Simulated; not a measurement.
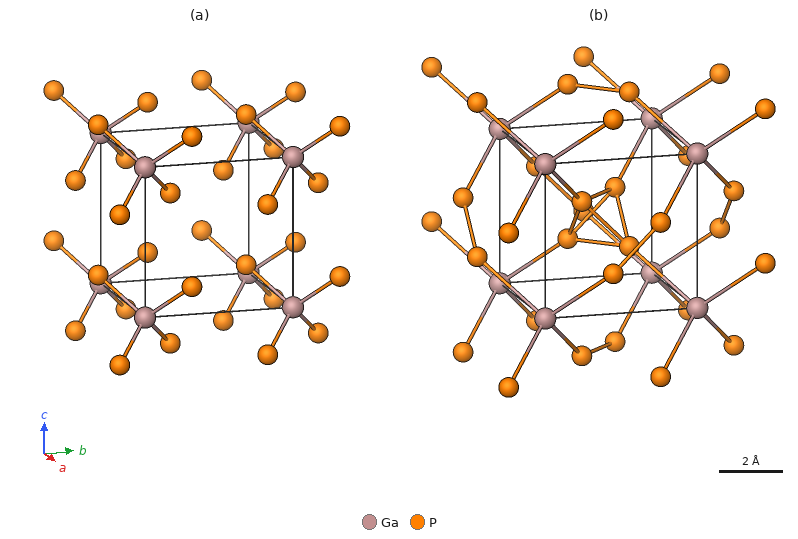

The structure of crystalline GaP4 (a generated structure, set up in P-43m) (coarse preliminary run) before (left) and after (right) a relaxation, at one scale.

The picture is a ball-and-stick view of the cell of the calculation, seen slightly off an axis.

Level of theory: DFT PBE, scalar-relativistic, plane waves, PAW. Set-up: plane-wave cutoff 420 eV; k-point mesh 4 × 4 × 4; occupations gaussian; smearing width 0.1 eV; no spin polarisation; cell and atoms relaxed; force threshold 0.04 eV/Å; at most 70 steps.

Question: Describe what moved and what it gained.

Answer: Over 9 accepted moves (11 points after the start) the energy falls by 6.021 eV per cell of the calculation. The largest force component goes from 2 to 0.024 eV/Å. Pressure: 5.42 GPa at the start and −0.01 GPa at the end. The line search rejected the trial step at point 5 of the run, counted from 0. At 1 point the geometry stayed and the basis and grid were re-selected for the new cell (energy shift of 2.0 meV per cell of the calculation at most each time). The largest moves relative to the cell, 0.88 Å, are those of P atoms. Ga stays in place. The drawn cell changes as follows: a = b = c 4.947 → 5.083 Å (+2.7 %); the volume changes by +8.4 %. Some distances before and after: P–P 3.585 → 2.239 Å, Ga–P 2.089 → 3.031 Å. The space group stays P-43m (No. 215). Cost: 85 s on 1 thread of Intel(R) Xeon(R) Processor @ 2.50GHz (Skylake/Cascade Lake) (shared host), peak memory 0.36 GiB.
